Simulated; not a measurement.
Single-point calculation of KLiNO₂ (charge −1)

KLiNO₂, charge −1, computed with PBE/def2-SVP, RKS, dispersion D3(BJ)-ATM.

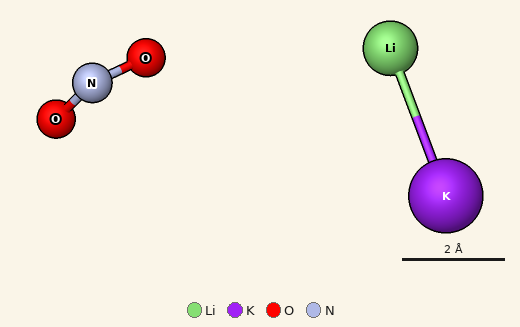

Fig. 1: The input geometry (ball-and-stick view, seen at a tilt). Sticks mark near contacts.

## Input
```yaml
crystal:
  periodic: [false, false, false]
  atoms:
    - {symbol: Li, position_ang: [0.000000, 0.000000, -1.635000]}
    - {symbol: K, position_ang: [0.000000, 0.000000, 1.635000]}
    - {symbol: O, position_ang: [-0.289560, 7.379830, -1.706020]}
    - {symbol: N, position_ang: [0.898460, 6.957350, -1.872560]}
    - {symbol: O, position_ang: [1.048560, 5.716400, -2.107830]}
basis:
  gaussian: {orbitals: def2-SVP}
total_charge: -1
hamiltonian: {xc: {name: PBE}, dispersion: d3bjatm}
```

Launched with:
```bash
dft run in.yaml --threads 1 --pin off --max-ram 2610MiB --events-out events.jsonl --progress --plain --runs-dir runs
```

## Output
```
Functional definition: PBE
  name "PBE"
  parameter kappa = 0.804
  parameter beta = 0.06672455060314922
  exchange = pbe_x(kappa = kappa, mu = beta*pi^2/3)
  correlation = pbe_c(beta = beta)
870 factors; their error is unknown
mean field evaluation 1: about -21876.5142 eV, gradient 1.3e2 eV
mean field evaluation 2: about -20426.3259 eV, gradient 4.0e2 eV
mean field evaluation 4: about -21511.2339 eV, gradient 2.8e2 eV
mean field evaluation 8: about -22005.2923 eV, gradient 1.6e2 eV
mean field evaluation 16: about -22092.4537 eV, gradient 7.0e-1 eV
mean field evaluation 32: about -22018.1240 eV, gradient 9.5e1 eV
mean field -22092.40551443 eV, -811.8809278851 hartree, gradient 9.4e-6 eV, S^2 0.000000; 0 other end points of the search recorded, 0 dependent functions left out
reference -22092.40557188 eV, -811.8809299961 hartree; 23, 23 occupied and 52, 52 virtual orbitals, 870 factors
Total energy: -22092.44877026 eV, -811.8825175075 hartree
```

## Results in brief

```json
{"quantity": "outcome", "value": "converged"}
{"quantity": "total energy", "value": "−811.882518 hartree"}
{"quantity": "SCF energy", "value": "−811.880930 hartree"}
{"quantity": "dispersion energy", "value": "−0.001588 hartree"}
{"quantity": "basis functions", "value": "75"}
{"quantity": "SCF solution under orbital rotations", "value": "stable"}
{"quantity": "hardware", "value": "1 thread of Intel Xeon @ 2.70GHz, 189 GiB of memory available, shared host"}
{"quantity": "wall time", "value": "2.8 s"}
{"quantity": "peak memory", "value": "0.12 GiB"}
```
